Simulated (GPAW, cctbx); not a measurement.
# How far are the atoms of K2TlSnCl6 from free atoms?

Question: by how much does bonding change the X-ray structure factors of K2TlSnCl6, how firmly does DFT give the change, and what does a routine refinement make of it?

The start was made by putting kin elements into a known structure type; the compound need not exist, or be stable, in this form. All numbers below are calculated.

### 1. Relax the structure

The density hangs on the geometry, so cell and atoms are relaxed first, with the symmetry held. The cutoff is set higher than for the density because stress converges slowly with plane waves.

Settings: GPAW 26.7.0, PBE, 570 eV, 2×2×2 k-points, Fermi–Dirac width 0.05 eV, BFGS to 0.03 eV/Å.

```text
cell
1.0
     0.000000000    5.616000000    5.616000000
     5.616000000    0.000000000    5.616000000
     5.616000000    5.616000000    0.000000000
Tl Sn K Cl
1 1 2 6
Direct
0.500000000 0.500000000 0.500000000
0.000000000 0.000000000 0.000000000
0.250000000 0.250000000 0.250000000
0.750000000 0.750000000 0.750000000
0.773000000 0.773000000 0.227000000
0.773000000 0.227000000 0.773000000
0.227000000 0.773000000 0.227000000
0.227000000 0.773000000 0.773000000
0.227000000 0.227000000 0.773000000
0.773000000 0.227000000 0.227000000
```

```console
$ OMP_NUM_THREADS=1 mpirun -n 4 gpaw python run.py > gpaw.log
```

```text
BFGS:    0      -33.093747        0.624173
BFGS:    1      -33.125486        0.550768
BFGS:    2      -33.243247        0.092954
BFGS:    3      -33.245677        0.108228
...
BFGS:    7      -33.253448        0.075321
BFGS:    8      -33.255760        0.055847
BFGS:    9      -33.256842        0.017139
cell  7.8682 7.8682 7.8682  60.00 60.00 60.00
volume 344.436 A^3, largest force 0.017 eV/A, largest stress 0.00 GPa
```

After 9 steps the volume has changed by -2.8 % and the energy by -0.163 eV; the largest stress left is 0.00 GPa. It took 1.8 min on 4 cores of Intel(R) Xeon(R) Platinum 8488C (Sapphire Rapids) (shared host), peak memory 1.2 GiB.

Relaxed structure: Fm-3m (no. 225), a = 11.1273 Å, b = 11.1273 Å, c = 11.1273 Å, α = 90.00°, β = 90.00°, γ = 90.00°.

| atom | mult. | x | y | z |
| --- | --- | --- | --- | --- |
| Tl1 | 4 | 1/2 | 0 | 0 |
| Sn1 | 4 | 0 | 0 | 0 |
| K1 | 8 | 1/4 | 3/4 | 3/4 |
| Cl1 | 24 | 0 | 0 | 0.7636 |

### 2. Density and charge transfer

X-rays see the whole electron density, so the PAW density is rebuilt with its core regions. Subtracting spherical free atoms from the same code cancels the cores and leaves the deformation density Δρ, the part due to bonding.

Settings: PBE, 450 eV, 3×3×3 k-points, Fermi–Dirac width 0.05 eV; primitive cell of 10 atoms.

```console
$ OMP_NUM_THREADS=1 mpirun -n 4 gpaw python run.py > gpaw.log
```

```text
|iter:   1|       0s |  -33.970483 | -0.19 |       |
|iter:   2|       1s |  -33.765292 | -1.54 | -1.26 |
|iter:   3|       2s |  -32.863531 | -1.40 | -1.31 |
...
|iter:   8|       8s |  -32.775213c| -6.10 | -3.78 |
|iter:   9|       9s |  -32.775216c| -7.00 | -4.24c|
|iter:  10|      10s |  -32.775216c| -7.55c| -5.06c|
```

```text
grid (80, 80, 80)  electrons 271.000  moved by bonding 1.944 e
deformation density beyond 0.5 A of the nuclei: max 0.064, min -0.070 e/A^3
atom        x       y       z   Voronoi charge  moment
Tl1    0.5000  0.5000  0.5000      0.231       0.00
Sn2    0.0000  0.0000  0.0000      0.372       0.00
K 3    0.2500  0.2500  0.2500      0.329       0.00
K 4    0.7500  0.7500  0.7500      0.329       0.00
Cl5    0.7636  0.7636  0.2364     -0.210       0.00
Cl6    0.7636  0.2364  0.7636     -0.210       0.00
Cl7    0.2364  0.7636  0.2364     -0.210       0.00
Cl8    0.2364  0.7636  0.7636     -0.210       0.00
Cl9    0.2364  0.2364  0.7636     -0.210       0.00
Cl10   0.7636  0.2364  0.2364     -0.210       0.00
mean inner potential of superposed free atoms 9.725 V
total magnetic moment 0.000 muB
```

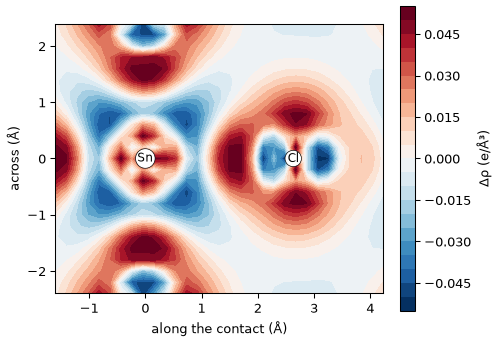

Deformation density in a plane through the shortest contact of the Sn atom at the origin; red gains electrons, blue loses them.

Cl gains most (-0.21 e) and Sn loses most (+0.37 e); Cl is the most electronegative element, but the order of the others doesn't follow electronegativity. Such charges fall far short of formal ones, since overlapping free atoms already put density on their neighbours. Along the shortest contact from the Sn atom at the map's origin, Sn–Cl at 2.63 Å, Δρ is +0.04 e/Å³ at the midpoint and highest, +0.06, 1.66 Å from Sn (points within 0.5 Å of a nucleus left out): little piles up between the atoms. At the midpoints of other shortest contacts it is +0.01 (Tl–Cl, 2.93 Å) e/Å³. Point values carry grid noise of about 0.01 e/Å³. The run needed 10 iterations, 26 s.

### 3. Structure factors

The Fourier components of Δρ, added to those of the free atoms, give the static X-ray structure factors; the Mott–Bethe relation turns them into the Fourier components V of the potential that fast electrons feel.

```text
static structure factors of the conventional cell: F in electrons, V (Mott-Bethe) in volts
   h  k  l      d  |F| table  |F| free   |F| DFT   change   |V| free  |V| DFT  change %
   1  1  1  6.4243    90.167    89.975    89.894   -0.081     0.102    0.091    -10.9
   0  2  0  5.5637   487.558   487.137   488.436    1.298     2.352    2.218     -5.7
   0  2  2  3.9341   493.667   493.724   491.238   -2.486     2.586    2.714      4.9
   1  3  1  3.3550   127.502   127.362   127.816    0.453     0.296    0.279     -5.7
   2  2  2  3.2122    23.977    23.756    19.990   -3.766     1.848    1.719     -7.0
   0  4  0  2.7818   859.756   860.004   862.566    2.563     5.565    5.499     -1.2
   1  3  3  2.5528   155.323   155.272   155.821    0.549     0.564    0.552     -2.1
   0  4  2  2.4881   418.013   417.980   418.441    0.461     1.733    1.724     -0.5
   2  4  2  2.2714   436.444   436.185   436.843    0.658     1.715    1.704     -0.7
   3  3  3  2.1414   178.111   178.150   178.648    0.497     0.750    0.742     -1.0
   1  5  1  2.1414    59.320    59.140    58.735   -0.405     0.223    0.217     -2.8
   0  4  4  1.9670   747.150   747.527   747.143   -0.383     4.129    4.134      0.1
   1  5  3  1.8809    87.689    87.580    87.543   -0.038     0.035    0.036      1.3
   2  4  4  1.8546   378.013   377.866   377.610   -0.256     1.332    1.335      0.2
```

The largest X-ray change is -3.77 e on 222, 15.9 % of |F|. For electrons V goes as (Z − F)/g², so a change of F counts against Z − F, which is small at low angle and wherever the atoms' terms cancel: |V| of 111 moves by -10.9 % (0.10 to 0.09 V) against -0.1 % in |F|. The tabulated Hartree–Fock atoms differ from the free DFT atoms by up to 0.42 e, so the choice of reference atom matters too.

### 4. Which functional?

The same geometry is run with other functionals, to see whether the bonding signal is larger than the spread between approximations. Free atoms are LDA for LDA and PBE otherwise; meta-GGAs and hybrids keep PBE cores. Any other changed setting is in the row's label.

| run | ΔF 222 (e) | ΔF 040 (e) | ΔF 022 (e) | q(Cl) (e) | moved (e) | time |
| --- | --- | --- | --- | --- | --- | --- |
| PBE | -3.766 | +2.563 | -2.486 | -0.210 | 1.944 | 26 s |
| LDA | -3.332 | +2.090 | -2.405 | -0.202 | 1.790 | 20 s |
| r2SCAN | -3.820 | +2.639 | -2.603 | -0.225 | 2.134 | 71 s |

At the base's settings ΔF(222) spans -3.820 to -3.332 e, a spread of 13 % of the PBE value; over the three listed reflections the spread is at most 21 %, so sign and size hold across the functionals. Times are from shared hosts.

### 5. What a spherical-atom refinement makes of it

Routine crystallography fits spherical atoms. To see the bias, intensities are simulated from tabulated atoms plus the DFT change ΔF, so that bonding alone can misfit (11574 reflections of the full sphere, merged to the counts below, to 0.5 Å, 1.5 % proportional noise plus counting noise, assumed isotropic U as listed, Δρ smeared by the mean U) and refined with cctbx over different ranges.

| range | data | R1 | GooF | U Tl1 (true 0.0055) | U Sn1 (true 0.0067) | U K1 (true 0.0094) | U Cl1 (true 0.0098) | largest shift (Å) | Δρ max, min (e/Å³) |
| --- | --- | --- | --- | --- | --- | --- | --- | --- | --- |
| all data | 344 | 0.0025 | 1.09 | 0.0055 | 0.0067 | 0.0094 | 0.0098 | 0.0000 | 0.18, -0.14 |
| low resolution, d > 0.84 | 89 | 0.0026 | 1.43 | 0.0055 | 0.0067 | 0.0095 | 0.0098 | 0.0002 | 0.11, -0.08 |
| high order, d < 0.75 | 223 | 0.0026 | 0.99 | 0.0055 | 0.0067 | 0.0094 | 0.0098 | 0.0000 | 0.14, -0.13 |
| occupancies free, d > 0.7 | 143 | 0.0024 | 1.18 | 0.0055 | 0.0067 | 0.0096 | 0.0099 | 0.0000 | 0.13, -0.11 |

With all data GooF is 1.09, diluted by the many high-angle data; the misfit shows at low resolution; the top residual peak lies 1.16 Å from Cl and 1.47 Å from Sn, between them. No U is off by more than 3 s.u. at low resolution. With Tl1 held at 1 and the scale free, the other occupancies refine to Sn1 1.000(0.001), K1 1.005(0.003) and Cl1 1.004(0.001), on sites that are all full: they absorb part of the misfit, and only ratios to the fixed site mean anything.

### 6. Answer

Bonding moves 1.94 e in the primitive cell of K2TlSnCl6 and changes the structure factors of the conventional cell in the table above by at most 3.77 e (222, 15.9 %). The shortest bond, Sn–Cl, has Δρ = +0.04 e/Å³ at its midpoint. At the base's settings ΔF(222) spans -3.820 to -3.332 e, a spread of 13 % of the PBE value; over the three listed reflections the spread is at most 21 %, so sign and size hold across the functionals. With all data GooF is 1.09, diluted by the many high-angle data. Limits: static density, frozen cores, no spin–orbit coupling.

[Outputs are excerpts: Python notices, other lines and further rows are left out; steps that failed or that the build refused (PBEsol, TPSS) are not shown.]

[Logs are printed without paths, hosts, clocks, repeated set-up lines and the standing remarks that a program may print on its own settings, such as how far it seeks lower states.]
